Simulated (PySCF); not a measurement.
## Electronic structure of CH8Ge2S (SMILES [CH3][GeH2][S][GeH3]) in real space

```xyz
12

C    -1.8254    0.2345   -0.0420
Ge   -0.5854   -1.2542    0.3271
S     1.2576   -0.5668    1.3669
Ge    2.0299    0.8229   -0.1504
H    -1.3689    0.9553   -0.7181
H    -2.7368   -0.1403   -0.4993
H    -2.0854    0.7465    0.8817
H    -0.1926   -1.9601   -0.9547
H    -1.1703   -2.2871    1.2570
H     1.8470    0.2792   -1.5418
H     3.4872    1.0082    0.1336
H     1.3443    2.1612   -0.0860
```

Geometry: GFN2-xTB.

The calculation used PySCF, PBE0/def2-SVPD, SCF density, gas phase.

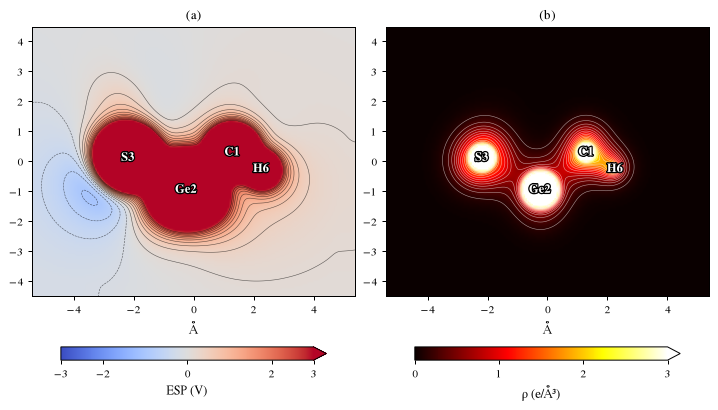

Figure 1. (a) electrostatic potential; (b) electron density on the plane of atoms Ge2, C1 and H6.

Question: Read the bonding off the picture.

Answer: Atoms in the plane: C, Ge, S and H.
C–Ge (1.97 Å): ρ at the midpoint is about 0.86 e/Å³.
Ge–S (2.22 Å): the density is about 0.7 e/Å³ at the midpoint.
C–H (1.09 Å): ρ at the midpoint is about 1.9 e/Å³.
In this plane, outside the dense part of the molecule, the potential is most negative (−1.0 V) near S3.

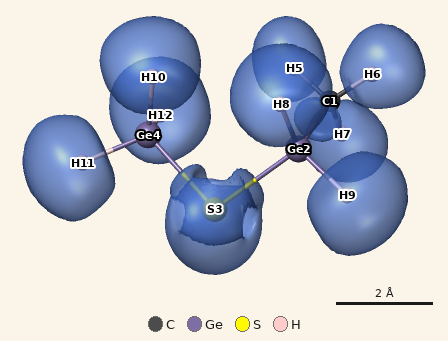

Figure 2. Isosurface of the ELF at 0.8 (blue), seen at an oblique angle. Core shells and regions of very low density are left out.

Question: Identify the bonds, lone pairs and shells in this picture.

Answer: The surface consists of eight regions around hydrogen nuclei, one lobe of the valence shell of C pointing towards Ge (polar bonds) and one region on S in which the atom's valence shell and bonds are merged. Profiles from the grid: C–Ge (1.97 Å): the ELF peaks at about 0.90 in the valence shell of C, 0.7 Å from its nucleus, and is about 0.70 at the midpoint. Ge–S (2.20 Å): the ELF peaks at about 0.85 in the valence shell of S, 0.9 Å from its nucleus, and is about 0.75 at the midpoint.

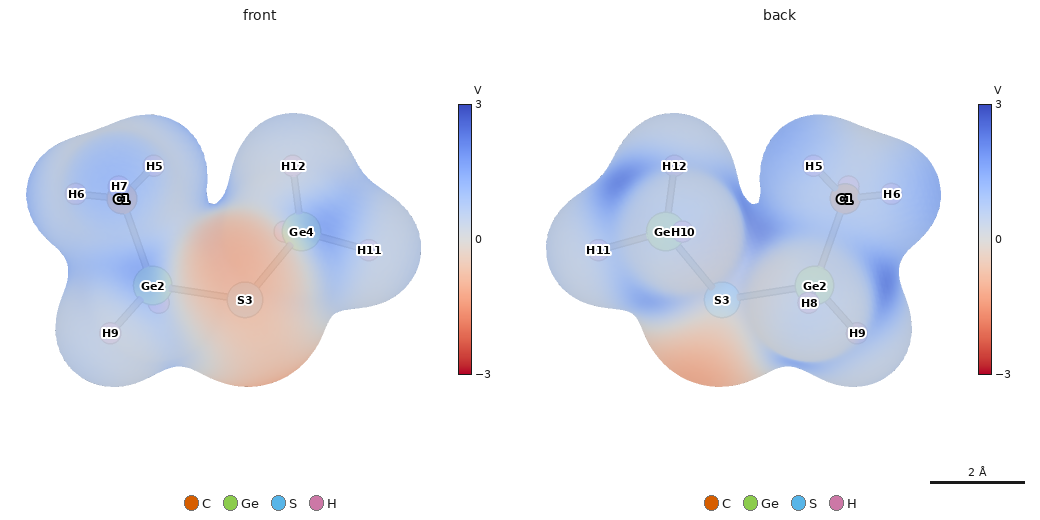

Figure 3. The electrostatic potential painted on the density surface at 0.004 e/bohr³, seen from the front and from behind; red is negative and blue positive.

Question: Describe the electrostatic potential map.

Answer: The most negative region (about −1.1 V) lies over S3, the most positive (about +2.0 V) over Ge2 and Ge4.

Question: How polar is the molecule by this calculation?

Answer: Its dipole moment is 1.84 D.

Cost: the TDDFT PBE0/def2-SVPD run behind this (12 atoms in its input) took 25 s on one thread of Arm Neoverse V2, with a peak memory of 0.76 GiB. The host was shared, so the time is rough.
